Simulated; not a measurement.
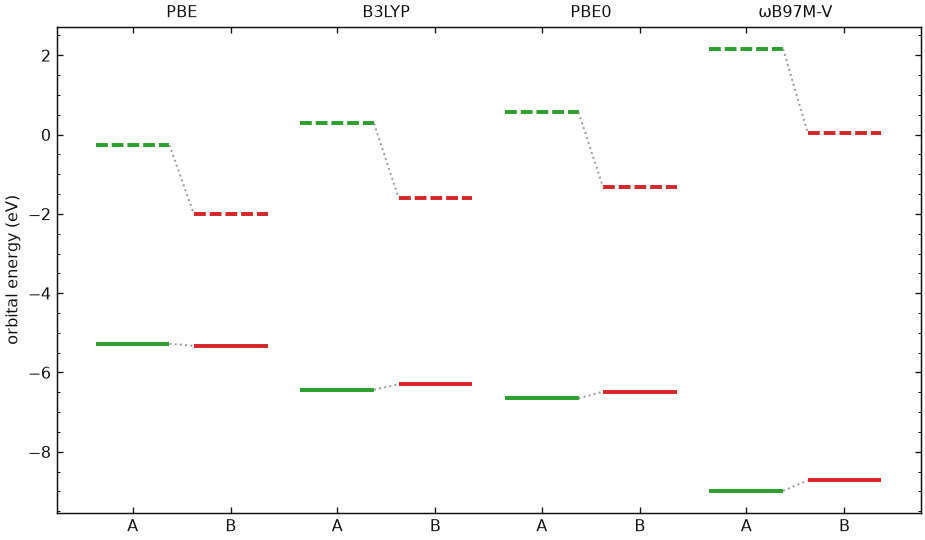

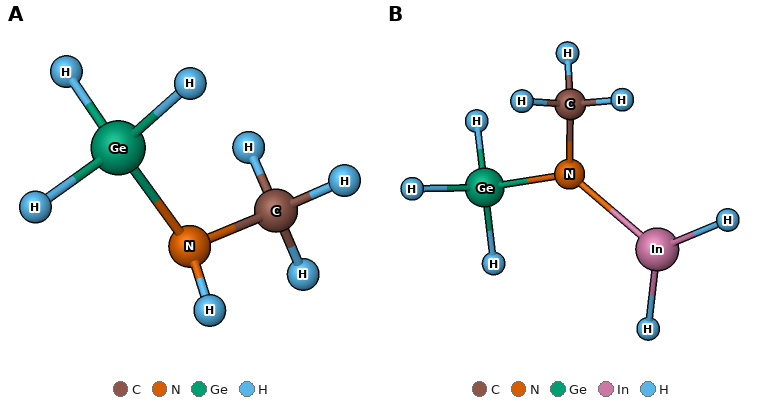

One change: A, CH₇GeN (SMILES C[NH][GeH3]), becomes B, CH₈GeInN (SMILES C[N]([GeH3])[InH2]). H on N is replaced by InH₂. HOMO (solid) and LUMO (dashed) computed in def2-TZVPP at PBE0-D4/def2-TZVP geometries, both minima by their frequencies, gas phase. Empty levels above zero depend strongly on the basis.

> What does the change do to HOMO and LUMO?

PBE: the HOMO falls by 0.05 eV, the LUMO falls by 1.75 eV, and the separation goes from 5.01 to 3.32 eV. B3LYP: the HOMO rises by 0.13 eV, the LUMO falls by 1.87 eV, and the separation goes from 6.71 to 4.71 eV. PBE0: the HOMO rises by 0.17 eV, the LUMO falls by 1.89 eV, and the separation goes from 7.22 to 5.15 eV. ωB97M-V: the HOMO rises by 0.26 eV, the LUMO falls by 2.11 eV, and the separation goes from 11.15 to 8.77 eV.

> Do the functionals agree on the effect?

Not on every direction; the HOMO shift lies between −0.05 and 0.26 eV and the LUMO shift between −2.11 and −1.75 eV, while the separations themselves differ by up to 6.1 eV between functionals.

Caveats: core potentials past krypton; spin-orbit coupling is left out, and with In it can shift these values.
